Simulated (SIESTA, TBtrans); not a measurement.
**Green-function transport: 5 atomic layers of Ge(001), Ge-terminated, between Pd(100) leads (relaxed at zero bias, lead layers held)**

Which level of theory is enough for the transmission of 5 atomic layers of Ge(001), Ge-terminated, between Pd(100) leads (relaxed at zero bias, lead layers held)? The current runs along the third cell vector; the first and last atoms are layers of the leads.

Calculated with SIESTA 5.4.2 and TBtrans 5.4.2; PBE, numerical atomic orbitals (DZP), PseudoDojo norm-conserving files converted to PSML; other levels are named step by step, in the first sound run; inputs show where later runs differ.

In doubt: a PseudoDojo file used here is known to give poor structures and forces, which bears on pressures, cells, forces and phonons.

### 1. The structure

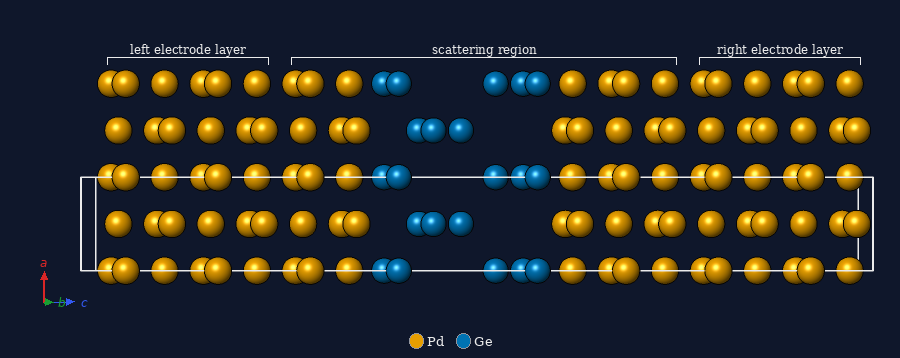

Start, viewed from the side, with the c axis across the page; palladium orange, germanium blue. 2×1×1 cells are drawn. Some periodic images of atoms are drawn too.

The cell holds 31 atoms: 26 Pd and 5 Ge. Cell: a = 3.940 Å, b = 3.940 Å, c = 33.174 Å, α = 90.0°, β = 90.0°, γ = 90.0°. Regions: left electrode layer, 8 atoms (8 Pd); scattering region, 15 atoms (10 Pd and 5 Ge); right electrode layer, 8 atoms (8 Pd). The structure's axis is c.

### 2. Relaxation with the leads held

The cell was put together by a script, and a conductance hangs on how the channel binds, so the channel relaxes first, in a cell of fixed length. The input lists the atoms that are held; the electrode layers are among them, since they must match the electrode run.

RELAX.fdf reads:

```
SystemLabel RELAX
NumberOfAtoms 31
NumberOfSpecies 2
%block ChemicalSpeciesLabel
  1 46 Pd
  2 32 Ge
%endblock ChemicalSpeciesLabel
LatticeConstant 1.0 Ang
%block LatticeVectors
  3.940000 0.000000 0.000000
  0.000000 3.940000 0.000000
  0.000000 0.000000 33.173640
%endblock LatticeVectors
AtomicCoordinatesFormat Ang
%block AtomicCoordinatesAndAtomicSpecies
  0.000000 0.000000 0.985000 1
  1.970000 1.970000 0.985000 1
  1.970000 0.000000 2.955000 1
  0.000000 1.970000 2.955000 1
  0.000000 0.000000 4.925000 1
  1.970000 1.970000 4.925000 1
  1.970000 0.000000 6.895000 1
  0.000000 1.970000 6.895000 1
  0.000000 0.000000 8.865000 1
  1.970000 1.970000 8.865000 1
  1.970000 0.000000 10.835000 1
  0.000000 1.970000 10.835000 1
  0.000000 0.000000 12.637221 2
  1.970000 0.000000 14.119521 2
  1.970000 1.970000 15.601820 2
  0.000000 1.970000 17.084120 2
  0.000000 0.000000 18.566420 2
  1.970000 0.000000 20.368640 1
  0.000000 1.970000 20.368640 1
  0.000000 0.000000 22.338640 1
  1.970000 1.970000 22.338640 1
  1.970000 0.000000 24.308640 1
  0.000000 1.970000 24.308640 1
  0.000000 0.000000 26.278640 1
  1.970000 1.970000 26.278640 1
  1.970000 0.000000 28.248640 1
  0.000000 1.970000 28.248640 1
  0.000000 0.000000 30.218640 1
  1.970000 1.970000 30.218640 1
  1.970000 0.000000 32.188640 1
  0.000000 1.970000 32.188640 1
%endblock AtomicCoordinatesAndAtomicSpecies
XC.Functional GGA
XC.Authors PBE
PAO.BasisSize DZP
PAO.EnergyShift 0.01 Ry
PAO.SplitNorm 0.15
Mesh.Cutoff 200 Ry
ElectronicTemperature 1200 K
Spin non-polarized
MaxSCFIterations 100
SCF.MustConverge false
SCF.DM.Tolerance 0.001
SCF.H.Tolerance 0.01 eV
SCF.Mixer.Method Pulay
SCF.Mixer.Weight 0.1
SCF.Mixer.History 8
WriteMullikenPop 1
%block kgrid.MonkhorstPack
  4 0 0 0.0
  0 4 0 0.0
  0 0 1 0.0
%endblock kgrid.MonkhorstPack
Diag.ParallelOverK true
MD.TypeOfRun Broyden
MD.Steps 14
MD.MaxForceTol 0.1 eV/Ang
MD.MaxDispl 0.15 Ang
Geometry.Must.Converge false
WriteForces true
WriteMDXmol true
%block Geometry.Constraints
  atom [1 -- 8]
  atom [24 -- 31]
%endblock Geometry.Constraints
```

Started as:

```sh
$ OMP_NUM_THREADS=1 mpirun -n 4 siesta RELAX.fdf > relax.out
```

The program printed:

```text
[set-up: chosen lines alone; mixer, timer, moment and ruler lines and repeats of a warning are left out throughout]
                           *  WELCOME TO SIESTA  *
reinit: Reading from file RELAX.fdf
reinit: System Label: RELAX
Semicore shell(s) with  8 electrons included in the valence for Pd
Semicore shell(s) with 10 electrons included in the valence for Ge
%block PAO.Basis                 # Define Basis set
# WARNING: This information might be incomplete!
Pd                    5                    # Species label, number of l-shells
 n=4   0   1                         # n, l, Nzeta
   2.568
   1.000
 n=5   0   2                         # n, l, Nzeta
   7.504      5.540
   1.000      1.000
 n=4   1   1                         # n, l, Nzeta
   2.914
   1.000
 n=5   1   1                         # n, l, Nzeta
   7.504
   1.000
 n=4   2   2                         # n, l, Nzeta
   4.908      3.224
   1.000      1.000
Ge                    4                    # Species label, number of l-shells
 n=4   0   2                         # n, l, Nzeta
   5.264      3.748
   1.000      1.000
 n=4   1   2                         # n, l, Nzeta
   6.996      5.083
   1.000      1.000
 n=3   2   1                         # n, l, Nzeta
   2.782
   1.000
 n=4   2   1                         # n, l, Nzeta
   6.996
   1.000
%endblock PAO.Basis
siesta: System type = bulk
initatomlists: Number of atoms, orbitals, and projectors:     31   584   558
redata: Spin configuration                          = none
redata: Mesh Cutoff                                 =   200.0000 Ry
redata: Max. number of SCF Iter                     =      100
Total number of electrons:   538.000000
siesta: k-grid: Number of k-points = 11
  [ 1 -- 8 ]
  [ 24 -- 31 ]
                        Begin Broyden opt. move =      0
Attempting to read DM from file... Failed...
InitMesh: MESH = 36 x 36 x 288 = 373248
InitMesh: Mesh cutoff (required, used) =   200.000   208.305 Ry
[...]
iscf     Eharris(eV)        E_KS(eV)     FreeEng(eV)     dDmax    Ef(eV) dHmax(eV)
   scf:    1  -107671.523732  -107910.790721  -107912.355819  0.918826 -4.768912 59.598899
   scf:    2   -56674.631795   -91426.670686   -91427.747763  1.015116 -2.761529869.899550
   scf:    3  -102886.995380  -107439.586831  -107440.781463  0.907885 -4.260284129.120085
   scf:    4  -107986.237007  -107969.409567  -107971.039810  0.262571 -4.762700 17.457303
   scf:    5  -107766.974750  -107907.127482  -107908.726891  0.067900 -4.788369 53.544569
   scf:    6  -107972.929055  -107975.719755  -107977.334446  0.055490 -4.811991  5.248434
   scf:    7  -107976.672991  -107976.975079  -107978.596724  0.027508 -4.846674  3.429952
   scf:    8  -107967.928483  -107974.587689  -107976.199359  0.054710 -4.963237  7.688607
   scf:    9  -107976.341268  -107976.670780  -107978.273356  0.036768 -5.040106  4.542573
   scf:   10  -107979.060515  -107978.372443  -107979.957796  0.026501 -5.102090  1.399889
   scf:   11  -107978.472987  -107978.478579  -107980.061485  0.010697 -5.118004  0.626879
   scf:   12  -107978.476676  -107978.486529  -107980.069409  0.003162 -5.121945  0.414521
[... 184 or more further cycles, with the geometry moves between them ...]
   scf:   19  -107979.920367  -107978.432226  -107979.946725  0.008277 -5.090320  5.989084
   scf:   20  -107978.599291  -107979.035097  -107980.548971  0.009673 -5.097124  1.719107
   scf:   21  -107979.029904  -107979.069301  -107980.584706  0.003550 -5.093888  0.448163
   scf:   22  -107979.086251  -107979.085424  -107980.600325  0.002139 -5.094611  0.109456
   scf:   23  -107979.084545  -107979.085369  -107980.600360  0.000344 -5.094569  0.095349
   scf:   24  -107979.082389  -107979.084710  -107980.599920  0.000458 -5.094236  0.142561
   scf:   25  -107979.085607  -107979.085560  -107980.600725  0.000322 -5.094434  0.042420
   scf:   26  -107979.085035  -107979.085311  -107980.600776  0.000263 -5.094259  0.028502
   scf:   27  -107979.084646  -107979.085025  -107980.600772  0.000345 -5.094093  0.037624
   scf:   28  -107979.085137  -107979.085124  -107980.600809  0.000238 -5.094191  0.025716
   scf:   29  -107979.084519  -107979.084834  -107980.600840  0.000292 -5.094086  0.010199
   scf:   30  -107979.084782  -107979.084809  -107980.600843  0.000065 -5.094148  0.007026
SCF Convergence by DM+H criterion
max |DM_out - DM_in|         :     0.0000654702
max |H_out - H_in|      (eV) :     0.0070259875
SCF cycle converged after 30 iterations
[...]
siesta: E_KS(eV) =          -107979.0848
[...]
Max    0.086957    constrained
[...]
outcoor: Relaxed atomic coordinates (Ang):
[...]
siesta: Final energy (eV):
siesta:  Band Struct. =  -16881.381218
siesta:       Kinetic =   41244.669707
siesta:       Hartree =   69219.379156
siesta:         Edftu =       0.000000
siesta:       Eso     =       0.000000
siesta:    Ext. field =       0.000000
siesta:         Exch. =  -16925.099188
siesta:         Corr. =   -1005.039039
siesta:     Bulk bias =       0.000000
siesta:   Exch.-corr. =  -17930.138227
siesta:  Ion-electron = -182213.030491
siesta:       Ion-ion =  -18299.964953
siesta:       Ekinion =       0.000000
siesta: D3 dispersion =       0.000000
siesta:         Total = -107979.084809
siesta:         Fermi =      -5.094148
siesta: Atomic forces (eV/Ang):
siesta:      1   -0.000000    0.000000    0.001591
siesta:      2    0.000000    0.000000    0.008151
siesta:      3    0.000000   -0.000000   -0.023311
siesta:      4    0.000000    0.000000   -0.003733
siesta:      5   -0.000000    0.000000   -0.022596
siesta:      6   -0.000000   -0.000000    0.003012
siesta:      7   -0.000000    0.000000   -0.057485
siesta:      8    0.000000    0.000000   -0.165253
siesta:      9    0.000001   -0.000000    0.006637
siesta:     10   -0.000001    0.000000    0.002170
siesta:     11   -0.000001   -0.000000   -0.029000
siesta:     12    0.000000    0.000001    0.001164
siesta:     13   -0.000000    0.000000   -0.086957
siesta:     14    0.000000    0.000000   -0.019069
siesta:     15    0.000001   -0.000001    0.001570
siesta:     16   -0.000000   -0.000000    0.017391
siesta:     17    0.000001    0.000002    0.082009
siesta:     18    0.000000    0.000001   -0.021909
siesta:     19   -0.000000   -0.000001    0.021034
siesta:     20   -0.000001    0.000001    0.051008
siesta:     21    0.000001   -0.000000    0.052498
siesta:     22    0.000002   -0.000000    0.031921
siesta:     23   -0.000002    0.000001    0.031599
siesta:     24   -0.000000   -0.000000    0.046538
siesta:     25    0.000000    0.000000    0.021759
siesta:     26    0.000000   -0.000000    0.001608
siesta:     27   -0.000000    0.000000    0.023421
siesta:     28   -0.000000   -0.000000    0.007969
siesta:     29   -0.000000    0.000000    0.001216
siesta:     30    0.000000    0.000000    0.005332
siesta:     31   -0.000000   -0.000000   -0.001899
siesta: ----------------------------------------
siesta:    Tot    0.000000    0.000002   -0.011613
[...]
WARNING: BASIS_ENTHALPY and BASIS_HARRIS_ENTHALPY files are deprecated. They will be removed in future releases.
[...]
Mulliken Atomic Populations:
Atom #   charge [q] valence [e]  Species
     1    -0.001029   18.001029  Pd
     2    -0.001984   18.001984  Pd
     3     0.001019   17.998981  Pd
     4     0.002124   17.997876  Pd
     5    -0.000938   18.000938  Pd
     6    -0.000837   18.000837  Pd
     7     0.007662   17.992338  Pd
     8     0.009272   17.990728  Pd
     9    -0.113431   18.113431  Pd
    10    -0.019496   18.019496  Pd
    11     0.106947   17.893053  Pd
    12     0.021094   17.978906  Pd
    13    -0.098085   14.098085  Ge
    14     0.091813   13.908187  Ge
    15    -0.010068   14.010068  Ge
    16     0.091554   13.908446  Ge
    17    -0.097466   14.097466  Ge
    18     0.022844   17.977156  Pd
    19     0.105850   17.894150  Pd
    20    -0.113688   18.113688  Pd
    21    -0.020587   18.020587  Pd
    22     0.009320   17.990680  Pd
    23     0.008085   17.991915  Pd
    24    -0.000987   18.000987  Pd
    25    -0.000901   18.000901  Pd
    26     0.001929   17.998071  Pd
    27     0.001874   17.998126  Pd
    28    -0.001091   18.001091  Pd
    29    -0.002042   18.002042  Pd
    30     0.000585   17.999415  Pd
    31     0.000659   17.999341  Pd
--------------------
 Total     0.000000
[...]
Job completed
Job completed
```

Wall time 11 min (4 MPI ranks of Arm Neoverse V2, shared host); peak memory 1.2 GiB.

The steps of the relaxation:

| step | energy less that of the first step (eV) |
| --- | --- |
| 1 | 0.0000 |
| 2 | -0.1939 |
| 3 | -0.5383 |
| 4 | -0.5384 |
| 5 | -0.5719 |
| 6 | -0.5731 |
| 7 | -0.5861 |
| 8 | -0.5698 |

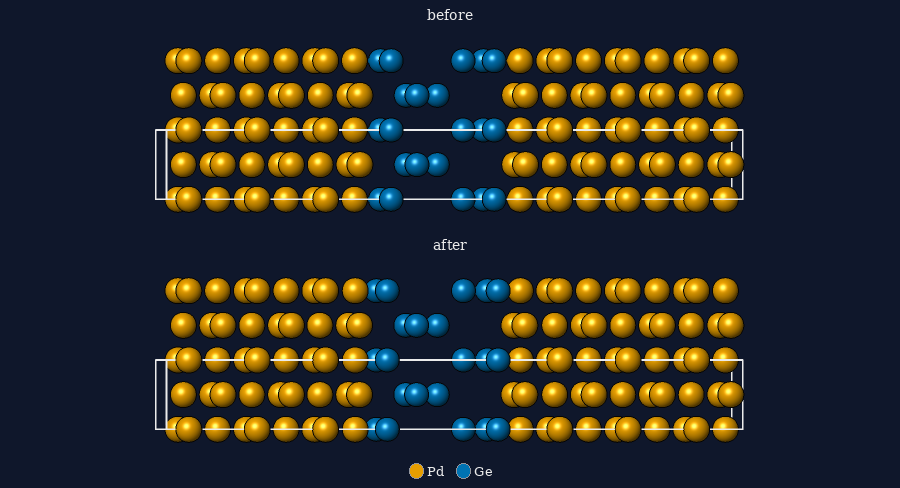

The structure before and after the relaxation, drawn at the same scale.

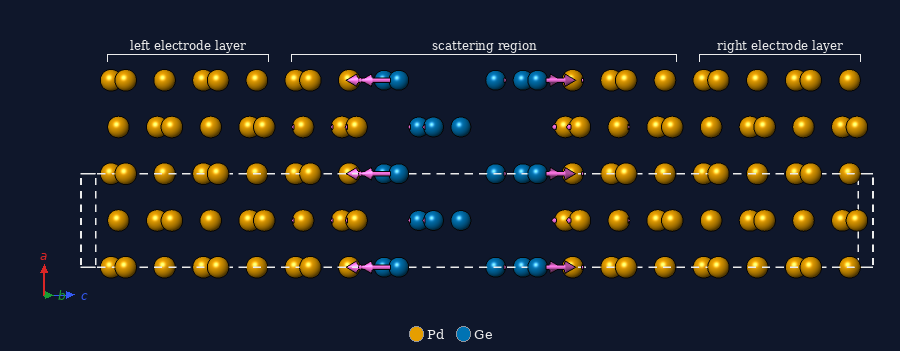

Displacements in the relaxation, exaggerated; the longest in the cell stands for 0.23 Å. 2×1×1 cells are drawn. Some periodic images of atoms are drawn too.

The atoms that moved most (Å):

| atom | dx | dy | dz | length |
| --- | --- | --- | --- | --- |
| Ge13 | 0.000 | 0.000 | -0.227 | 0.227 |
| Ge17 | 0.000 | 0.000 | 0.227 | 0.227 |
| Pd12 | 0.000 | 0.000 | 0.041 | 0.041 |
| Pd18 | 0.000 | 0.000 | -0.040 | 0.040 |
| Pd10 | 0.000 | 0.000 | -0.023 | 0.023 |
| Ge14 | 0.000 | 0.000 | -0.023 | 0.023 |
| Pd11 | 0.000 | 0.000 | -0.022 | 0.022 |
| Ge16 | 0.000 | 0.000 | 0.022 | 0.022 |

The relaxed structure:

```xyz
31
Lattice="3.9400 0.0000 0.0000 0.0000 3.9400 0.0000 0.0000 0.0000 33.1736" Properties=species:S:1:pos:R:3 pbc="T T T"
Pd    0.0000    0.0000    0.9850
Pd    1.9700    1.9700    0.9850
Pd    1.9700    0.0000    2.9550
Pd    0.0000    1.9700    2.9550
Pd    0.0000    0.0000    4.9250
Pd    1.9700    1.9700    4.9250
Pd    1.9700    0.0000    6.8950
Pd    0.0000    1.9700    6.8950
Pd    0.0000    0.0000    8.8590
Pd    1.9700    1.9700    8.8417
Pd    1.9700    0.0000   10.8129
Pd    0.0000    1.9700   10.8757
Ge    0.0000    0.0000   12.4102
Ge    1.9700    0.0000   14.0963
Ge    1.9700    1.9700   15.6009
Ge    0.0000    1.9700   17.1062
Ge    0.0000    0.0000   18.7932
Pd    1.9700    0.0000   20.3290
Pd    0.0000    1.9700   20.3891
Pd    0.0000    0.0000   22.3409
Pd    1.9700    1.9700   22.3585
Pd    1.9700    0.0000   24.3212
Pd    0.0000    1.9700   24.3079
Pd    0.0000    0.0000   26.2786
Pd    1.9700    1.9700   26.2786
Pd    1.9700    0.0000   28.2486
Pd    0.0000    1.9700   28.2486
Pd    0.0000    0.0000   30.2186
Pd    1.9700    1.9700   30.2186
Pd    1.9700    0.0000   32.1886
Pd    0.0000    1.9700   32.1886
```

This step gave:

| Quantity | Value |
| --- | --- |
| free energy | -107980.6008 eV |
| Fermi energy | -5.094 eV |
| orbitals | 584 |
| largest force component on a free atom | 0.08696 eV/Å |
| geometry steps | 9 |

The path lists 8 of the run's 9 geometries; the energy of the last one is missing from the table. From the first geometry to the last the energy changes by -0.593 eV.

### 3. The electrode

This step: PBE, numerical atomic orbitals (DZP), PseudoDojo norm-conserving files converted to PSML; periodic bulk run (SIESTA 5.4.2).

System of this step: principal layer of the lead. The cell holds 8 atoms: 8 Pd. Cell: a = 3.940 Å, b = 3.940 Å, c = 7.880 Å, α = 90.0°, β = 90.0°, γ = 90.0°. The structure's axis is c.

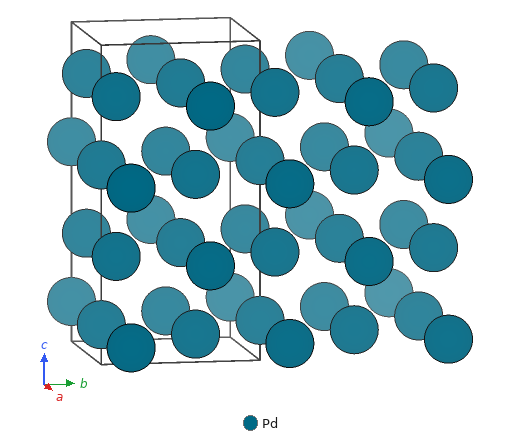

The cell of this step (palladium blue). 2×2×1 cells are drawn. Some periodic images of atoms are drawn too.

The half-infinite leads enter through self-energies, which come from the Hamiltonian of one bulk principal layer. This run also gives the lead's Fermi level, to which the junction is matched.

ELEC.fdf reads:

```
SystemLabel ELEC
NumberOfAtoms 8
NumberOfSpecies 2
%block ChemicalSpeciesLabel
  1 46 Pd
  2 32 Ge
%endblock ChemicalSpeciesLabel
LatticeConstant 1.0 Ang
%block LatticeVectors
  3.940000 0.000000 0.000000
  0.000000 3.940000 0.000000
  0.000000 0.000000 7.880000
%endblock LatticeVectors
AtomicCoordinatesFormat Ang
%block AtomicCoordinatesAndAtomicSpecies
  0.000000 0.000000 0.985000 1
  1.970000 1.970000 0.985000 1
  1.970000 0.000000 2.955000 1
  0.000000 1.970000 2.955000 1
  0.000000 0.000000 4.925000 1
  1.970000 1.970000 4.925000 1
  1.970000 0.000000 6.895000 1
  0.000000 1.970000 6.895000 1
%endblock AtomicCoordinatesAndAtomicSpecies
XC.Functional GGA
XC.Authors PBE
PAO.BasisSize DZP
PAO.EnergyShift 0.01 Ry
PAO.SplitNorm 0.15
Mesh.Cutoff 300 Ry
ElectronicTemperature 300 K
Spin non-polarized
MaxSCFIterations 200
SCF.MustConverge true
SCF.DM.Tolerance 0.0001
SCF.H.Tolerance 0.001 eV
SCF.Mixer.Method Pulay
SCF.Mixer.Weight 0.05
SCF.Mixer.History 10
WriteMullikenPop 1
%block kgrid.MonkhorstPack
  8 0 0 0.0
  0 8 0 0.0
  0 0 12 0.0
%endblock kgrid.MonkhorstPack
Diag.ParallelOverK true
TS.HS.Save true
TS.DE.Save true
```

Started as:

```sh
$ OMP_NUM_THREADS=1 mpirun -n 4 siesta ELEC.fdf > periodic.lead.out
```

The program printed:

```text
[set-up: chosen lines alone; mixer, timer, moment and ruler lines and repeats of a warning are left out throughout]
                           *  WELCOME TO SIESTA  *
reinit: Reading from file ELEC.fdf
reinit: System Label: ELEC
Semicore shell(s) with  8 electrons included in the valence for Pd
Semicore shell(s) with 10 electrons included in the valence for Ge
%block PAO.Basis                 # Define Basis set
# WARNING: This information might be incomplete!
Pd                    5                    # Species label, number of l-shells
 n=4   0   1                         # n, l, Nzeta
   2.568
   1.000
 n=5   0   2                         # n, l, Nzeta
   7.504      5.540
   1.000      1.000
 n=4   1   1                         # n, l, Nzeta
   2.914
   1.000
 n=5   1   1                         # n, l, Nzeta
   7.504
   1.000
 n=4   2   2                         # n, l, Nzeta
   4.908      3.224
   1.000      1.000
Ge                    4                    # Species label, number of l-shells
 n=4   0   2                         # n, l, Nzeta
   5.264      3.748
   1.000      1.000
 n=4   1   2                         # n, l, Nzeta
   6.996      5.083
   1.000      1.000
 n=3   2   1                         # n, l, Nzeta
   2.782
   1.000
 n=4   2   1                         # n, l, Nzeta
   6.996
   1.000
%endblock PAO.Basis
siesta: System type = bulk
initatomlists: Number of atoms, orbitals, and projectors:      8   152   144
redata: Spin configuration                          = none
redata: Mesh Cutoff                                 =   300.0000 Ry
redata: Max. number of SCF Iter                     =      200
Total number of electrons:   144.000000
siesta: k-grid: Number of k-points = 424
Attempting to read DM from file... Failed...
InitMesh: MESH = 48 x 48 x 90 = 207360
InitMesh: Mesh cutoff (required, used) =   300.000   360.524 Ry
[...]
iscf     Eharris(eV)        E_KS(eV)     FreeEng(eV)     dDmax    Ef(eV) dHmax(eV)
   scf:    1   -29450.066745   -29485.292289   -29485.331885  0.466571 -4.824968  2.659064
   scf:    2   -29486.029108   -29485.668582   -29485.708199  0.018758 -4.911695  2.321378
   scf:    3   -29487.309479   -29486.851105   -29486.894308  0.125806 -5.512921  0.027051
   scf:    4   -29486.844147   -29486.848242   -29486.892102  0.005801 -5.543916  0.088212
   scf:    5   -29486.850481   -29486.850116   -29486.894755  0.006351 -5.534620  0.002425
   scf:    6   -29486.848281   -29486.849373   -29486.894194  0.002843 -5.549142  0.050518
   scf:    7   -29486.850560   -29486.850156   -29486.894755  0.002949 -5.534422  0.003205
   scf:    8   -29486.850127   -29486.850142   -29486.894756  0.000171 -5.535401  0.000379
mix: Pulay -- inversion failed, > SVD [rank/size] 4 / 7
   scf:    9   -29486.850152   -29486.850147   -29486.894757  0.000037 -5.535517  0.000171
SCF Convergence by DM+H criterion
max |DM_out - DM_in|         :     0.0000367668
max |H_out - H_in|      (eV) :     0.0001705798
SCF cycle converged after 9 iterations
[...]
siesta: E_KS(eV) =           -29486.8501
[...]
Max    0.006461    constrained
[...]
siesta: Final energy (eV):
siesta:  Band Struct. =   -4726.571936
siesta:       Kinetic =    9874.526635
siesta:       Hartree =    5747.681278
siesta:         Edftu =       0.000000
siesta:       Eso     =       0.000000
siesta:    Ext. field =       0.000000
siesta:         Exch. =   -4340.853594
siesta:         Corr. =    -261.008606
siesta:     Bulk bias =       0.000000
siesta:   Exch.-corr. =   -4601.862201
siesta:  Ion-electron =  -22291.705460
siesta:       Ion-ion =  -18215.490399
siesta:       Ekinion =       0.000000
siesta: D3 dispersion =       0.000000
siesta:         Total =  -29486.850147
siesta:         Fermi =      -5.535517
[...]
WARNING: BASIS_ENTHALPY and BASIS_HARRIS_ENTHALPY files are deprecated. They will be removed in future releases.
[...]
Mulliken Atomic Populations:
Atom #   charge [q] valence [e]  Species
     1     0.000000   18.000000  Pd
     2     0.000000   18.000000  Pd
     3     0.000000   18.000000  Pd
     4     0.000000   18.000000  Pd
     5    -0.000000   18.000000  Pd
     6    -0.000000   18.000000  Pd
     7    -0.000000   18.000000  Pd
     8    -0.000000   18.000000  Pd
--------------------
 Total    -0.000000
[...]
Job completed
Job completed
```

It took 24 s on 4 MPI ranks; peak memory 0.84 GiB.

Numbers from this step:

| Item | Value |
| --- | --- |
| free energy | -29486.8948 eV |
| Fermi energy | -5.536 eV |
| orbitals | 152 |
| largest coupling past the next principal layer | 0 eV |

SIESTA lists orbital radii in bohr. The longest on the lead's atoms, 7.50 bohr, is 3.97 Å, so two such orbitals overlap up to 7.94 Å; the nearest atoms of layers two apart are 10.05 Å apart. The projectors of the pseudopotentials let the Hamiltonian reach a little farther than the overlap.

A principal layer may touch only the next one. The stored Hamiltonian has no element past the next layer.

[end of part 1 of 3]

[Logs are printed without paths, hosts, clocks, repeated set-up lines and the standing remarks that a program may print on its own settings, such as how far it seeks lower states.]

[Hosts, paths, dates, database ids (printed as entryN), source tags and the programs' standing remarks are cut or masked in the printed files.]

[The hand estimate by Mott's formula is printed only where it lies within 25 % of the full integral.]
